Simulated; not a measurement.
## Geometry relaxation of BiCl$_{3}$

The run: geometry relaxation of BiCl$_{3}$. Method and program: SVWN5/def2-TZVP, RKS, core potentials def2-TZVP.

The geometry comes from this level: PBE0-D4/def2-TZVP. Figures and captions count atoms from 1; the log counts them from 0 in places.

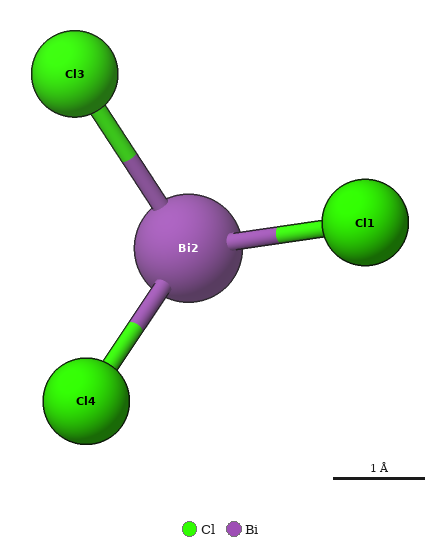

The input geometry (ball-and-stick view, seen at a tilt; atoms are numbered from 1 in the order of the input). Sticks mark near contacts. Bond lengths as drawn: Bi–Cl 2.42 Å.

**Summary**

```tsv
quantity	value
outcome	converged
total energy	−1590.713980 hartree
basis functions	161
largest force	0.001 eV/Å
SCF solution under orbital rotations	stable
HOMO	−7.75 eV
LUMO	−3.13 eV
dipole moment	3.53 D
hardware	1 thread of Arm Neoverse V1, 24 GiB of memory available, shared host
wall time	14 s
peak memory	0.2 GiB
```

**Input file**
```yaml
crystal:
  periodic: [false, false, false]
  atoms:
    - {symbol: Cl, position_ang: [1.048500, 0.476400, 1.795200]}
    - {symbol: Bi, position_ang: [-0.804600, -0.088800, 0.338600]}
    - {symbol: Cl, position_ang: [0.199100, -2.002000, -0.760200]}
    - {symbol: Cl, position_ang: [-0.387500, 1.554100, -1.393900]}
basis:
  gaussian:
    orbitals: def2-TZVP
hamiltonian:
  xc: {name: SVWN5}
output: {orbitals: {seedname: orbitals}}
relax:
  f_tol: 0.002
```

Launch command:
```bash
dft run molecule.yaml --threads 1 --pin off --max-ram 3480MiB --events-out events.jsonl --progress --plain --runs-dir runs
```

**What the program printed**
```
The last accepted step is kept in runs//last_step.txt (removed where the run ends without a failure and the disk answers)
Functional definition: SVWN5
  name "SVWN5"
  exchange = slater_x
  correlation = vwn5_c
1128 factors; their error is unknown
mean field evaluation 1: about -43283.0834 eV, gradient 3.0e1 eV
mean field evaluation 2: about -43272.0448 eV, gradient 7.2e1 eV
mean field evaluation 4: about -43285.5145 eV, gradient 3.3e0 eV
mean field evaluation 8: about -43285.5428 eV, gradient 3.6e-2 eV
mean field evaluation 16: about -43285.5315 eV, gradient 1.8e-5 eV
mean field -43285.53149570 eV, -1590.7139424801 hartree, gradient 1.8e-5 eV, S^2 0.000000; 0 other end points of the search recorded, 0 dependent functions left out
the calculation of the forces begins
reference -43285.53153160 eV, -1590.7139437992 hartree; 37, 37 occupied and 124, 124 virtual orbitals, 1128 factors
relax step   1: F+E_penalty+E_count = -43285.53149570 eV  Δ(F+E_penalty+E_count) = +0.000e0 eV  max|allowed force component| = 1.441e-1 eV/Å  Δτ_max = 0.0000 Å  (26 SCF iters, accepted)
these checks for a lower state are left out or cut short: starts, cluster_reference, orbital_swaps, neighbouring_geometries, increment
1128 factors; their error is unknown
mean field -43285.53196030 eV, -1590.7139595536 hartree, gradient 2.0e-5 eV, S^2 0.000000; 0 other end points of the search recorded, 0 dependent functions left out
the calculation of the forces begins
reference -43285.53199612 eV, -1590.7139608702 hartree; 37, 37 occupied and 124, 124 virtual orbitals, 1128 factors
relax step   2: F+E_penalty+E_count = -43285.53196030 eV  Δ(F+E_penalty+E_count) = -4.646e-4 eV  max|allowed force component| = 1.086e-1 eV/Å  Δτ_max = 0.0101 Å  (27 SCF iters, accepted)
these checks for a lower state are left out or cut short: starts, cluster_reference, orbital_swaps, neighbouring_geometries, increment
1128 factors; their error is unknown
mean field -43285.53248425 eV, -1590.7139788085 hartree, gradient 2.0e-5 eV, S^2 0.000000; 0 other end points of the search recorded, 0 dependent functions left out
the calculation of the forces begins
reference -43285.53252010 eV, -1590.7139801261 hartree; 37, 37 occupied and 124, 124 virtual orbitals, 1128 factors
relax step   3: F+E_penalty+E_count = -43285.53248425 eV  Δ(F+E_penalty+E_count) = -5.240e-4 eV  max|allowed force component| = 1.048e-3 eV/Å  Δτ_max = 0.0048 Å  (28 SCF iters, accepted)
1128 factors; their error is unknown
mean field evaluation 32: about -43285.5461 eV, gradient 6.5e-2 eV
```

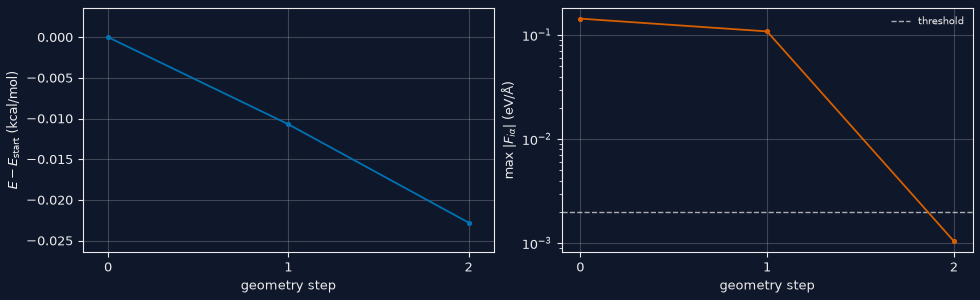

Progress of the relaxation, step by step (the first geometry is step 0 here and step 1 in the log). The largest move after the best rigid fit is that of Bi2, 0.005 Å. Largest moves by element: Bi 0.005 Å, Cl 0.004 Å. Distances before and after: Bi2–Cl3 2.424 → 2.417 Å. The energy falls by 0.02 kcal/mol in 2 geometry steps. The largest force component goes from 0.14 to 0.001 eV/Å. (Atoms are counted from 1 in the order of the input.)

```
mean field -43285.53248425 eV, -1590.7139788085 hartree, gradient 2.0e-5 eV, S^2 0.000000; 1 other end points of the search recorded, 0 dependent functions left out
the calculation of the forces begins
reference -43285.53252010 eV, -1590.7139801261 hartree; 37, 37 occupied and 124, 124 virtual orbitals, 1128 factors
Total energy: -43285.53252010 eV, -1590.7139801261 hartree
Atom 0 at     1.045517     0.475419     1.792420 Å, force     0.000467     0.000103     0.000138 eV/Å
Atom 1 at    -0.799701    -0.088412     0.336447 Å, force    -0.001048    -0.000121     0.000434 eV/Å
Atom 2 at     0.197652    -1.998789    -0.758243 Å, force     0.000333    -0.000279    -0.000226 eV/Å
Atom 3 at    -0.387968     1.551483    -1.390923 Å, force     0.000248     0.000296    -0.000345 eV/Å
Dipole moment:    -0.675797    -0.060915     0.283687 e Å
```

**Trajectory as extended XYZ (Å, eV, eV/Å), 3 frames, from step=1 to step=3**
```
4
Properties=species:S:1:pos:R:3:forces:R:3 step=1 energy=-43285.53150
Cl    1.0485    0.4764    1.7952   -0.0765  -0.0217  -0.0513
Bi   -0.8046   -0.0888    0.3386    0.1441   0.0122  -0.0602
Cl    0.1991   -2.0020   -0.7602   -0.0449   0.0705   0.0444
Cl   -0.3875    1.5541   -1.3939   -0.0228  -0.0609   0.0672
4
Properties=species:S:1:pos:R:3:forces:R:3 step=2 energy=-43285.53196
Cl    1.0434    0.4749    1.7914    0.0563   0.0156   0.0353
Bi   -0.7953   -0.0880    0.3346   -0.1086  -0.0095   0.0454
Cl    0.1963   -1.9973   -0.7571    0.0339  -0.0497  -0.0322
Cl   -0.3889    1.5502   -1.3892    0.0184   0.0436  -0.0485
4
Properties=species:S:1:pos:R:3:forces:R:3 step=3 energy=-43285.53248
Cl    1.0455    0.4754    1.7924    0.0005   0.0001   0.0001
Bi   -0.7997   -0.0884    0.3364   -0.0010  -0.0001   0.0004
Cl    0.1977   -1.9988   -0.7582    0.0003  -0.0003  -0.0002
Cl   -0.3880    1.5515   -1.3909    0.0002   0.0003  -0.0003
```

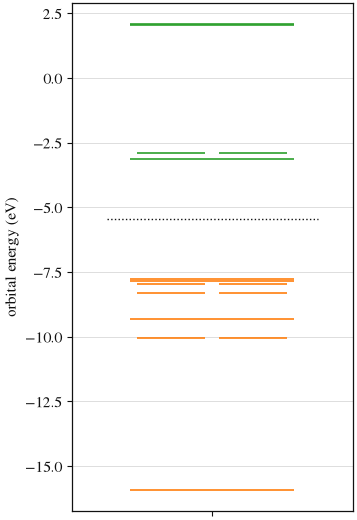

Orbital energies near the frontier; the dotted line parts filled from empty levels, and levels within 0.02 eV of each other stand side by side. Highest filled −7.75 eV, lowest empty −3.13 eV, 4.62 eV apart.

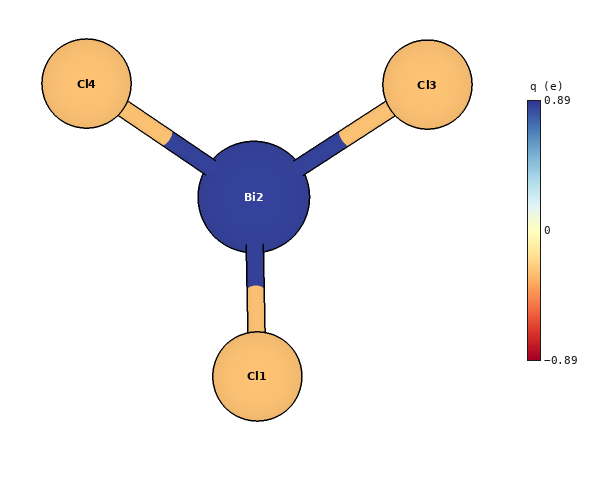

Mulliken charges, as the colour of each atom (ball-and-stick view, seen at a tilt; atoms are numbered from 1 in the order of the input). By element: Cl −0.28 and Bi +0.85 e.
